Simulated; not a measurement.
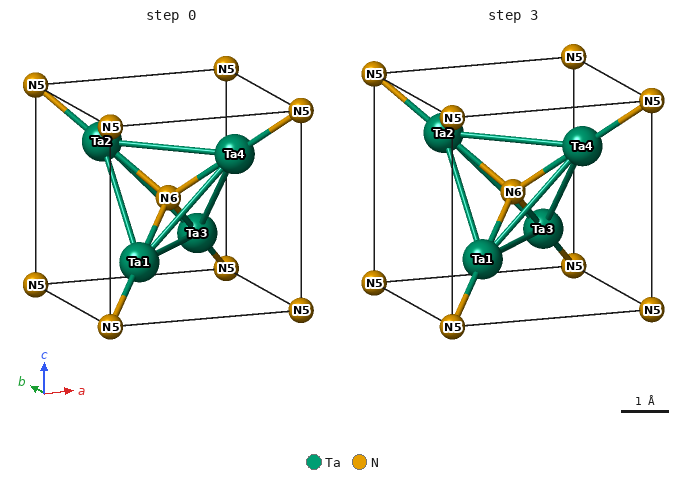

The structure of a crystal of Ta₂N (built on the cuprite_224 type) (coarse preliminary run) before (left) and after (right) a relaxation, at one scale.

A ball-and-stick model of the cell of the calculation, seen slightly off an axis.

Case: cuprite type (Pn-3m, No. 224).

Computed with DFT PBE, scalar-relativistic, plane waves, PAW. Set-up: plane-wave cutoff 420 eV; k-point mesh 4 × 4 × 4; occupations gaussian; smearing width 0.1 eV; no spin polarisation; cell and atoms relaxed; force threshold 0.04 eV/Å; at most 70 steps.

Q: Describe what moved and what it gained.

A: The energy falls by 216 meV per atom in 2 accepted moves (3 points after the start). All forces vanish by symmetry, so only the cell relaxes. The pressure goes from 37.60 to 0.11 GPa. At 1 point the geometry stayed and the basis and grid were re-selected for the new cell (energy shift of 6.0 meV per atom at most each time). No atom moves by more than 0.005 Å relative to the cell. The volume changes by +14.5 %, with a = b = c 4.399 → 4.602 Å (+4.6 %). Among the contacts that change: Ta1–Ta2 3.110 → 3.254 Å, Ta1–N5 1.905 → 1.993 Å. The space group stays Pn-3m (No. 224).

Timing: the PBE cell relaxation behind this (6 atoms in its input) took 6 s on one thread of Intel Xeon 6975P-C (Granite Rapids), with a peak memory of 0.41 GiB. Command: `dft run input.yaml --threads 1 --pin off --max-ram 2560MiB --backend cpu --events-out ev --progress --plain --runs-dir out`. The host was shared, and the program was a development build.
